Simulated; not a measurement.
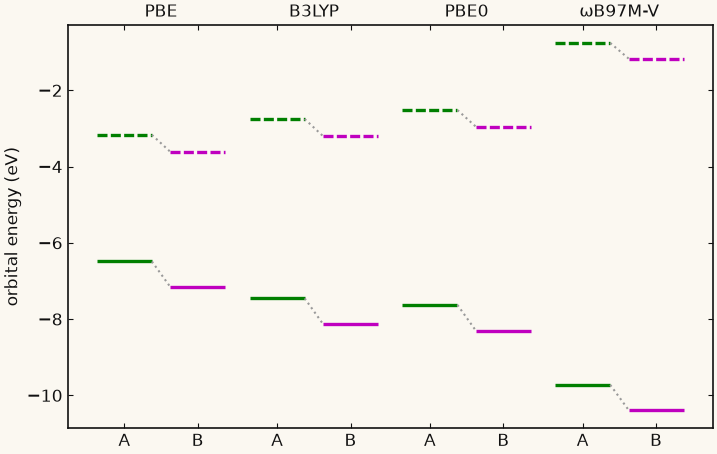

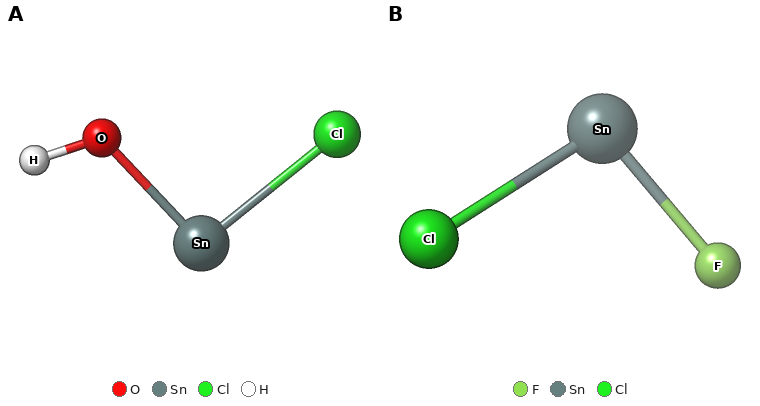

One change: A, SnHOCl (SMILES [OH][Sn][Cl]), becomes B, SnClF (SMILES [F][Sn][Cl]). OH on Sn is replaced by F. HOMO (solid) and LUMO (dashed) computed in def2-TZVPP at PBE0-D4/def2-TZVP geometries, both minima by their frequencies, gas phase.

> What does the change do to HOMO and LUMO?

PBE: the HOMO falls by 0.67 eV, the LUMO falls by 0.44 eV, and the separation goes from 3.32 to 3.54 eV. B3LYP: the HOMO falls by 0.67 eV, the LUMO falls by 0.45 eV, and the separation goes from 4.70 to 4.93 eV. PBE0: the HOMO falls by 0.67 eV, the LUMO falls by 0.43 eV, and the separation goes from 5.11 to 5.35 eV. ωB97M-V: the HOMO falls by 0.66 eV, the LUMO falls by 0.41 eV, and the separation goes from 8.97 to 9.22 eV.

> Do the functionals agree on the effect?

They agree on the direction for both levels; the HOMO shift lies between −0.67 and −0.66 eV and the LUMO shift between −0.45 and −0.41 eV, while the separations themselves differ by up to 5.7 eV between functionals.

Known limits of this run: core potentials past krypton; spin-orbit coupling is left out, and with Sn it can shift these values.
